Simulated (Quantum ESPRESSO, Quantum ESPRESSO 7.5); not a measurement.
# 2H-MoTe2, 2 layers, AA' stacking, stepped through the field along the normal

Wanted: a table for 2H-MoTe2, 2 layers, AA' stacking against the field along the normal, and what can be fitted to it.

Main program and level: Quantum ESPRESSO 7.5; plane-wave DFT, PBE, GBRV ultrasoft pseudopotentials (geometry by pw.x at PBE-D3(BJ), GBRV ultrasoft).

## Step 1: The structure

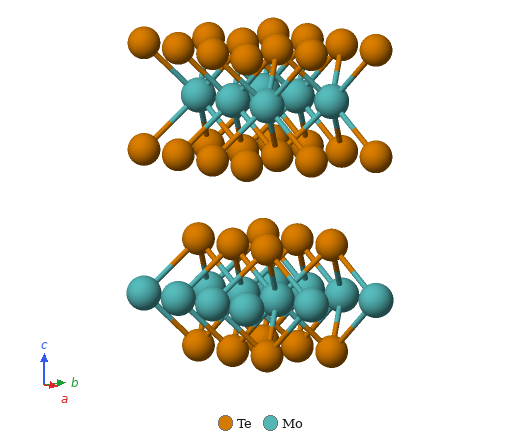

Start, viewed from the side, with the c axis up; tellurium orange, molybdenum teal. 3×2×1 cells are drawn. Bonds to atoms that aren't drawn are left out. Some periodic images of atoms are drawn too.

The cell holds 6 atoms: 4 Te and 2 Mo. Its edges and angles: a = 3.550 Å, b = 3.550 Å, c = 27.748 Å, α = 90.0°, β = 90.0°, γ = 120.0°. It derives from MoTe2. Vacuum lies along c.

Set-up: Cell and atoms are relaxed without a field with a D3(BJ) correction and then held. Sawtooth field with dipole correction, 17 Å of vacuum in the starting cell, Fermi-Dirac smearing of 0.002 Ry; bands along a path at each field.

Members -0.05, 0.1, -0.1, 0.2, -0.2, 0.3 and -0.3 took the same steps and show in the table alone.

## Step 2: Relaxing cell and ions of the reference

What the set-up leaves free in this member is relaxed.

ref.relax.in

```
&control
  prefix = 'ref.relax'
  outdir = './out'
  pseudo_dir = './pseudo'
  nstep = 80
  forc_conv_thr = 0.0004
  calculation = 'vc-relax'
  etot_conv_thr = 1e-06
/
&system
  ibrav = 0
  nat = 6
  ntyp = 2
  ecutwfc = 50
  ecutrho = 250
  vdw_corr = 'grimme-d3'
  dftd3_version = 4
  occupations = 'smearing'
  smearing = 'fd'
  degauss = 0.004
/
&electrons
  conv_thr = 1e-09
  mixing_beta = 0.4
  electron_maxstep = 120
  mixing_mode = 'plain'
/
&ions
/
&cell
  cell_dofree = '2Dxy'
  press_conv_thr = 0.3
/
ATOMIC_SPECIES
  Te  127.6000  te_pbe_v1.uspp.F.UPF
  Mo  95.9500  mo_pbe_v1.uspp.F.UPF
CELL_PARAMETERS angstrom
  3.55000000000000 0.00000000000000 0.00000000000000
  -1.77500000000000 3.07439018343476 0.00000000000000
  0.00000000000000 0.00000000000000 27.74820526129667
ATOMIC_POSITIONS crystal
  Te  0.333333333300 0.666666666700 0.306326118030
  Mo  0.000000000000 0.000000000000 0.374332365553
  Te  0.333333333300 0.666666666700 0.442338613077
  Te  0.000000000000 0.000000000000 0.557661386923
  Mo  0.333333333300 0.666666666700 0.625667634447
  Te  0.000000000000 0.000000000000 0.693673881970
K_POINTS automatic
  12 12 1 0 0 0
```

The run is started by

```console
OMP_NUM_THREADS=1 mpirun -n 4 pw.x -nk 4 -in ref.relax.in > ref.relax.out
```

The program printed:

```text
Program PWSCF v.7.5 starts
[citation notice left out]

     Parallel version (MPI & OpenMP), running on       4 processor cores
     Number of MPI processes:                 4
     Threads/MPI process:                     1

     MPI processes distributed on     1 nodes
[...]
Current dimensions of program PWSCF are:
     Max number of different atomic species (ntypx) = 10
     Max number of k-points (npk) =  40000
     Max angular momentum in pseudopotentials (lmaxx) =  4
     Message from routine setup:
     using ibrav=0 with symmetry is DISCOURAGED, use correct ibrav instead

     K-points division:     npool     =       4
     Subspace diagonalization in iterative solution of the eigenvalue problem:
     a serial algorithm will be used

     G-vector sticks info
     --------------------
     sticks:   dense  smooth     PW     G-vecs:    dense   smooth      PW
     Sum         769     613    187               136331    97257   15723

     Using Slab Decomposition

     bravais-lattice index     =            0
     lattice parameter (alat)  =       6.7085  a.u.
     unit-cell volume          =    2043.7080 (a.u.)^3
     number of atoms/cell      =            6
     number of atomic types    =            2
     number of electrons       =        52.00
     number of Kohn-Sham states=           31
     kinetic-energy cutoff     =      50.0000  Ry
     charge density cutoff     =     250.0000  Ry
     scf convergence threshold =      1.0E-09
     mixing beta               =       0.4000
     number of iterations used =            8  plain     mixing
     energy convergence thresh.=      1.0E-06
     force convergence thresh. =      4.0E-04
     press convergence thresh. =      3.0E-01
     Exchange-correlation= SLA  PW   PBE  PBE
                           (   1   4   3   4   0   0   0)
     nstep                     =           80

     celldm(1)=   6.708528  celldm(2)=   0.000000  celldm(3)=   0.000000
     celldm(4)=   0.000000  celldm(5)=   0.000000  celldm(6)=   0.000000

     crystal axes: (cart. coord. in units of alat)
               a(1) = (   1.000000   0.000000   0.000000 )
               a(2) = (  -0.500000   0.866025   0.000000 )
               a(3) = (   0.000000   0.000000   7.816396 )

     reciprocal axes: (cart. coord. in units 2 pi/alat)
               b(1) = (  1.000000  0.577350 -0.000000 )
               b(2) = (  0.000000  1.154701  0.000000 )
               b(3) = (  0.000000 -0.000000  0.127936 )

     PseudoPot. # 1 for Te read from file:
     ./pseudo/te_pbe_v1.uspp.F.UPF
     Pseudo is Ultrasoft + core correction, Zval =  6.0
     Generated by new atomic code, or converted to UPF format
     Using radial grid of  891 points,  5 beta functions with:
                l(1) =   0
                l(2) =   0
                l(3) =   1
                l(4) =   1
                l(5) =   2
     Q(r) pseudized with  6 coefficients,  rinner =    1.800   1.800   1.800
                                                       1.800   1.800

     PseudoPot. # 2 for Mo read from file:
     ./pseudo/mo_pbe_v1.uspp.F.UPF
     Pseudo is Ultrasoft + core correction, Zval = 14.0
     Generated by new atomic code, or converted to UPF format
     Using radial grid of  889 points,  6 beta functions with:
                l(1) =   0
                l(2) =   0
                l(3) =   1
                l(4) =   1
                l(5) =   2
                l(6) =   2
     Q(r) pseudized with  6 coefficients,  rinner =    1.000   1.000   1.000
                                                       1.000   1.000

     atomic species   valence    mass     pseudopotential
     Te                6.00   127.60000     Te( 1.00)
     Mo               14.00    95.95000     Mo( 1.00)

     12 Sym. Ops., with inversion, found ( 6 have fractional translation)

   Cartesian axes

     site n.     atom                  positions (alat units)
         1        Te     tau(   1) = (  -0.0000000   0.5773503   2.3943662  )
         2        Mo     tau(   2) = (   0.0000000   0.0000000   2.9259299  )
         3        Te     tau(   3) = (  -0.0000000   0.5773503   3.4574937  )
         4        Te     tau(   4) = (   0.0000000   0.0000000   4.3589021  )
         5        Mo     tau(   5) = (  -0.0000000   0.5773503   4.8904659  )
         6        Te     tau(   6) = (   0.0000000   0.0000000   5.4220297  )

     --------------------------------------------
     DFT-D3 Dispersion Correction (3-body terms):
     --------------------------------------------
       Reference C6 values for interpolation:

         atom   Coordination number   C6
         Mo         0.000          1691.79
         Mo         1.942          1004.01
         Mo        11.056           674.22
         Te         0.000           851.07
         Te         0.981           850.20
         Te         1.964           837.16

       Values used:

         atom   Coordination number  R0_AB[au]  C6      C8
         Te         4.400            3.676    837.16  84978.05
         Mo         7.304            3.547    674.22  77634.20
         Te         4.721            3.676    837.16  84978.05
         Te         4.721            3.676    837.16  84978.05
         Mo         7.304            3.547    674.22  77634.20
         Te         4.400            3.676    837.16  84978.05

         Molecular C6 ( Ry / a.u.^6 ) =     28103.30

     number of k points=    19  Fermi-Dirac smearing, width (Ry)=  0.0040
                       cart. coord. in units 2pi/alat
        k(    1) = (   0.0000000   0.0000000   0.0000000), wk =   0.0138889
        k(    2) = (   0.0000000   0.0962250   0.0000000), wk =   0.0833333
        k(    3) = (   0.0000000   0.1924501   0.0000000), wk =   0.0833333
        k(    4) = (   0.0000000   0.2886751   0.0000000), wk =   0.0833333
        k(    5) = (   0.0000000   0.3849002   0.0000000), wk =   0.0833333
        k(    6) = (   0.0000000   0.4811252   0.0000000), wk =   0.0833333
        k(    7) = (   0.0000000  -0.5773503   0.0000000), wk =   0.0416667
        k(    8) = (   0.0833333   0.1443376   0.0000000), wk =   0.0833333
        k(    9) = (   0.0833333   0.2405626   0.0000000), wk =   0.1666667
        k(   10) = (   0.0833333   0.3367877   0.0000000), wk =   0.1666667
[...]
k(   19) = (   0.3333333   0.5773503   0.0000000), wk =   0.0277778

     Dense  grid:   136331 G-vectors     FFT dimensions: (  36,  36, 270)

     Smooth grid:    97257 G-vectors     FFT dimensions: (  36,  36, 240)

     Estimated max dynamical RAM per process >     245.98 MB

[...]
atom    2 type  2   force =     0.00000000   -0.00000000    0.00045941
     atom    3 type  1   force =     0.00000000    0.00000000   -0.01339317
     atom    4 type  1   force =    -0.00000000   -0.00000000    0.01339317
     atom    5 type  2   force =    -0.00000000   -0.00000000   -0.00045941
     atom    6 type  1   force =     0.00000000    0.00000000   -0.01393608

     Total force =     0.027342     Total SCF correction =     0.000077

     Computing stress (Cartesian axis) and pressure

     negative rho (up, down):  2.837E-03 0.000E+00
          total   stress  (Ry/bohr**3)                   (kbar)     P=       -9.58
  -0.00004664   0.00000000  -0.00000000           -6.86        0.00       -0.00
   0.00000000  -0.00004664  -0.00000000            0.00       -6.86       -0.00
   0.00000000   0.00000000  -0.00010214            0.00        0.00      -15.02

     Energy error            =      4.5E-03 Ry
     Gradient error          =      1.4E-02 Ry/Bohr
     Cell gradient error     =      6.9E+00 kbar

     number of scf cycles    =   3
     number of bfgs steps    =   2

     enthalpy           old  =    -384.9657261757 Ry
     enthalpy           new  =    -384.9702062124 Ry

     CASE: enthalpy          _new < enthalpy          _old

     new trust radius        =       0.0433712822 bohr
     new conv_thr            =       0.0000000003 Ry

     new unit-cell volume =   1999.18453 a.u.^3 (   296.24858 Ang^3 )
     density =      3.93655 g/cm^3

CELL_PARAMETERS (angstrom)
   3.511117594  -0.000000000   0.000000000
  -1.755558797   3.040717032   0.000000000
   0.000000000   0.000000000  27.748205261

ATOMIC_POSITIONS (crystal)
Te               0.3333333333        0.6666666667        0.3086884397
Mo              -0.0000000000       -0.0000000000        0.3743025982
Te               0.3333333333        0.6666666667        0.4400510368
Te              -0.0000000000       -0.0000000000        0.5599489632
Mo               0.3333333333        0.6666666667        0.6256974018
Te               0.0000000000        0.0000000000        0.6913115603

[...]
NEW-OLD atomic charge density approx. for the potential
     New effective cutoffs (rho, wfc):  255.10   51.10

     negative rho (up, down):  2.742E-03 0.000E+00

     total cpu time spent up to now is      227.9 secs

     per-process dynamical memory:   141.1 Mb

[...]
!    total energy              =    -384.97161992 Ry
[...]
Total force =     0.002037     Total SCF correction =     0.000071
[...]
number of bfgs steps    =   3
[...]
new trust radius        =       0.0034947475 bohr
[...]
!    total energy              =    -384.97163331 Ry
[...]
Total force =     0.001525     Total SCF correction =     0.000008
[...]
number of bfgs steps    =   4
[...]
new trust radius        =       0.0016491645 bohr
[...]
!    total energy              =    -384.97163814 Ry
[...]
Total force =     0.001653     Total SCF correction =     0.000014
[...]
number of bfgs steps    =   5
[...]
WARNING: bfgs curvature condition failed, Theta= 0.994
     new trust radius        =       0.0018140810 bohr
[...]
!    total energy              =    -384.97173290 Ry
[...]
Total force =     0.001826     Total SCF correction =     0.000007
[...]
number of bfgs steps    =  14
[...]
new trust radius        =       0.0192202263 bohr
[...]
Self-consistent Calculation

     iteration #  1     ecut=    50.00 Ry     beta= 0.40
     Davidson diagonalization with overlap
     ethr =  1.00E-06,  avg # of iterations =  6.6

     Threshold (ethr) on eigenvalues was too large:
     Diagonalizing with lowered threshold

     Davidson diagonalization with overlap
     ethr =  7.77E-08,  avg # of iterations =  4.1

     negative rho (up, down):  2.896E-03 0.000E+00

     total cpu time spent up to now is      969.4 secs

     total energy              =    -384.97173360 Ry
     estimated scf accuracy    <       0.00008476 Ry

[...]
iteration # 12     ecut=    50.00 Ry     beta= 0.40
[...]
negative rho (up, down):  2.896E-03 0.000E+00

[...]
End of self-consistent calculation

          k = 0.0000 0.0000 0.0000 ( 12173 PWs)   bands (ev):

   -58.1159 -58.1159 -32.2770 -32.2770 -32.1440 -32.1440 -32.1440 -32.1440
   -10.2264 -10.0118  -9.3237  -9.0334  -2.8863  -2.1414   0.1259   0.9855
     0.9855   0.9937   0.9937   1.3739   1.7521   1.7521   1.7754   1.7754
     1.9347   2.7604   5.6374   5.6374   5.7354   5.7354   5.9050

          k = 0.0000 0.0970 0.0000 ( 12249 PWs)   bands (ev):

   -58.1153 -58.1153 -32.2752 -32.2752 -32.1527 -32.1527 -32.1461 -32.1461
   -10.1291  -9.9151  -9.2516  -8.9669  -2.7807  -2.0375   0.0540   0.7571
     0.7743   1.0632   1.0754   1.0827   1.6176   1.6453   1.7290   1.8756
     1.9732   2.7078   5.2657   5.3333   5.4128   5.4824   5.5827

          k = 0.0000 0.1941 0.0000 ( 12291 PWs)   bands (ev):

   -58.1136 -58.1136 -32.2703 -32.2703 -32.1763 -32.1762 -32.1516 -32.1516
    -9.8457  -9.6347  -9.0422  -8.7746  -2.4864  -1.7550  -0.1661   0.1448
     0.1936   0.5399   1.2692   1.3008   1.3045   1.3337   1.5495   1.8514
     1.9439   2.3692   4.5372   4.6626   4.7958   4.9695   5.1432

          k = 0.0000 0.2911 0.0000 ( 12261 PWs)   bands (ev):

   -58.1112 -58.1112 -32.2635 -32.2635 -32.2082 -32.2082 -32.1592 -32.1592
    -9.4049  -9.2023  -8.7190  -8.4822  -2.1001  -1.4411  -0.7464  -0.5969
    -0.4992  -0.1786   0.9096   0.9575   1.1625   1.5693   1.6000   1.6452
     1.7577   1.8740   3.9939   4.2683   4.6522   4.7315   4.8547

          k = 0.0000 0.3881 0.0000 ( 12215 PWs)   bands (ev):

   -58.1088 -58.1088 -32.2568 -32.2568 -32.2400 -32.2400 -32.1667 -32.1667
    -8.8690  -8.6867  -8.3341  -8.1455  -2.0563  -1.7970  -1.4616  -1.1733
    -0.9933  -0.6527   0.5824   0.6378   0.8591   1.2232   1.5617   1.6918
     1.9265   2.0134   3.9398   4.2292   4.2894   4.4395   5.0372

          k = 0.0000 0.4852 0.0000 ( 12185 PWs)   bands (ev):

   -58.1070 -58.1070 -32.2632 -32.2631 -32.2518 -32.2518 -32.1722 -32.1722
    -8.3666  -8.2258  -7.9889  -7.8670  -2.6952  -2.5127  -1.9262  -1.8045
    -1.0114  -0.5896   0.3668   0.4268   0.7660   1.0008   1.6386   1.7705
     2.1598   2.3040   4.1072   4.1300   4.1844   4.3573   5.3761

[...]
the Fermi energy is     3.1599 ev

!    total energy              =    -384.97176356 Ry
     estimated scf accuracy    <          1.4E-11 Ry
     smearing contrib. (-TS)   =      -0.00000295 Ry
     internal energy E=F+TS    =    -384.97176061 Ry

     The total energy is F=E-TS. E is the sum of the following terms:
     one-electron contribution =   -2403.72267056 Ry
     hartree contribution      =    1208.92772834 Ry
     xc contribution           =     -96.67911509 Ry
     ewald contribution        =     906.69965398 Ry
     DFT-D3 Dispersion         =      -0.19735729 Ry

     convergence has been achieved in  12 iterations

     negative rho (up, down):  2.896E-03 0.000E+00

     Forces acting on atoms (cartesian axes, Ry/au):

     atom    1 type  1   force =     0.00000000    0.00000000   -0.00077177
     atom    2 type  2   force =     0.00000000    0.00000000    0.00051042
     atom    3 type  1   force =     0.00000000    0.00000000    0.00068798
     atom    4 type  1   force =     0.00000000    0.00000000   -0.00068798
     atom    5 type  2   force =    -0.00000000    0.00000000   -0.00051042
     atom    6 type  1   force =    -0.00000000   -0.00000000    0.00077177

     Total force =     0.001631     Total SCF correction =     0.000023

     Computing stress (Cartesian axis)
```

Run time: 23 min. Hardware: 4 MPI ranks of Arm Neoverse V1, shared host; peak memory 1.1 GiB.

Relaxation path:

| step | energy less that of the first step (eV) | largest force (eV/Å) | volume (Å³) |
| --- | --- | --- | --- |
| 1 | 0.0000 | 0.9856 | 302.85 |
| 2 | -0.0894 | 0.6966 | 300.73 |
| 3 | -0.1504 | 0.3583 | 298.47 |
| 4 | -0.1696 | 0.0276 | 296.25 |
| 5 | -0.1698 | 0.0221 | 296.48 |
| 6 | -0.1698 | 0.0270 | 296.59 |
| 7 | -0.1699 | 0.0285 | 296.71 |
| 8 | -0.1700 | 0.0273 | 296.88 |
| 9 | -0.1702 | 0.0234 | 297.09 |
| 10 | -0.1703 | 0.0161 | 297.36 |
| 11 | -0.1704 | 0.0231 | 297.69 |
| 12 | -0.1705 | 0.0258 | 297.80 |
| 13 | -0.1706 | 0.0271 | 297.88 |
| 14 | -0.1708 | 0.0273 | 297.92 |
| 15 | -0.1711 | 0.0250 | 297.92 |
| 16 | -0.1715 | 0.0198 | 297.81 |
| 17 | -0.1717 | 0.0150 | 297.55 |
| 18 | -0.1718 | 0.0082 | 297.42 |
| 19 | -0.1718 | 0.0006 | 297.31 |
| 20 | -0.1718 | 0.0001 | 297.30 |
| 21 | -0.1715 | 0.0025 | 297.30 |

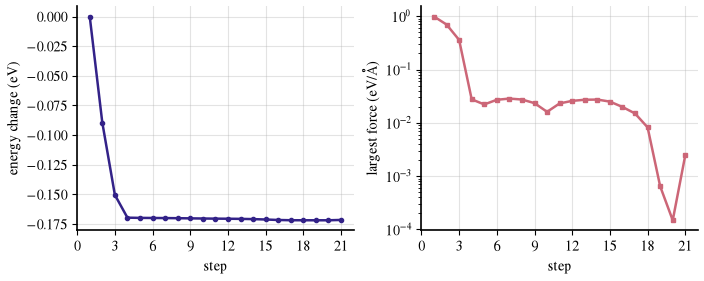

Energy and largest force along the relaxation.

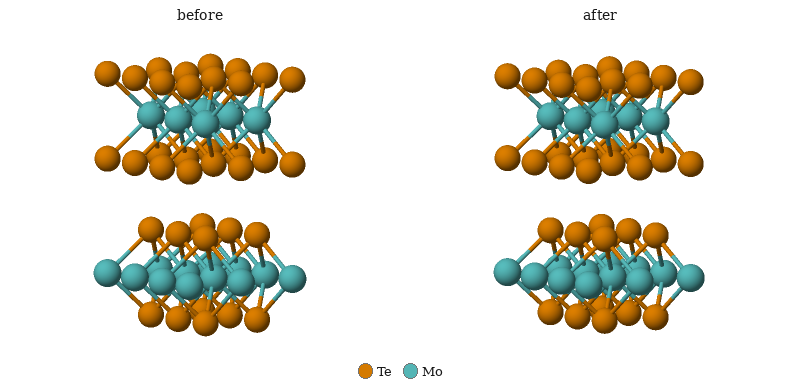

The structure before and after the relaxation, drawn at the same scale. Bonds to atoms that aren't drawn are left out.

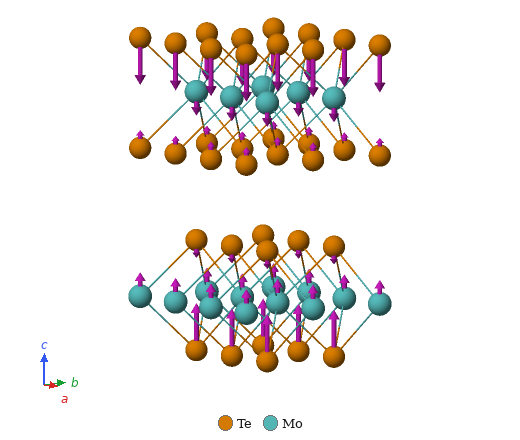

Displacements in the relaxation, exaggerated, measured against the changing cell; the longest in the cell stands for 0.11 Å. Bonds to atoms that aren't drawn are left out. 3×2×1 cells are drawn. Some periodic images of atoms are drawn too.

| cell as run | before | after | change |
| --- | --- | --- | --- |
| a (Å) | 3.550 | 3.517 | -0.9 % |
| b (Å) | 3.550 | 3.517 | -0.9 % |

The atoms that moved most (Å, along periodic axes as changes of fractional coordinates times the final cell, across vacuum about the mean position):

| atom | dx | dy | dz | length |
| --- | --- | --- | --- | --- |
| Te6 | 0.000 | 0.000 | -0.109 | 0.109 |
| Te1 | 0.000 | 0.000 | 0.109 | 0.109 |
| Mo2 | 0.000 | 0.000 | 0.041 | 0.041 |
| Mo5 | 0.000 | 0.000 | -0.041 | 0.041 |
| Te3 | 0.000 | 0.000 | -0.025 | 0.025 |
| Te4 | 0.000 | 0.000 | 0.025 | 0.025 |

The relaxed structure:

```xyz
6
Lattice="3.5174 0.0000 0.0000 -1.7587 3.0461 0.0000 0.0000 0.0000 27.7482" Properties=species:S:1:pos:R:3
Te    0.0000    2.0307    8.6091
Mo    0.0000    0.0000   10.4280
Te    0.0000    2.0307   12.2494
Te    0.0000    0.0000   15.4988
Mo    0.0000    2.0307   17.3202
Te    0.0000    0.0000   19.1391
```

 The last row is no step: it is a fresh SCF in the final cell with a new plane-wave basis, +0 meV from the row before.

Read from the output:

```
free energy  : -5237.8076 eV
Fermi energy : 3.176 eV
```

[end of part 1 of 4]

[Logs are printed without paths, hosts, clocks, repeated set-up lines and the standing remarks that a program may print on its own settings, such as how far it seeks lower states.]

[Hosts, paths, dates, database ids (printed as entryN), source tags and the programs' standing remarks are cut or masked in the printed files.]

[Maps of the electrostatic potential energy from the unnamed code leave out the sawtooth potential of an applied field or a dipole correction, so their vacuum need not be flat; planar profiles and work functions include it.]
